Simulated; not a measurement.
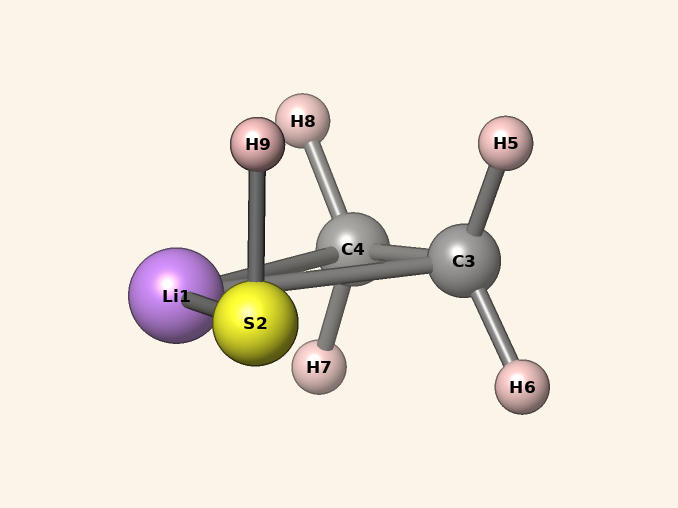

Li1 lies behind S2. The molecule seen a little off the S2–Li1 bond, S2 in front. Depth is shown by fading: the farther an atom, the more it takes the colour of the background. The geometry was computed by an optimisation with PBE-D4/def2-SVP. No frequency run is at hand to confirm it as a minimum.

> What is the torsion angle H9–S2–Li1–C3? The sign is positive where the front bond must turn clockwise to cover the back bond.

85°, about perpendicular.

Cost: the calculation behind this (9 atoms in its input) needed 29 s on 2 threads of Intel Xeon Platinum 8175M. The host was shared, and the program was a development build.
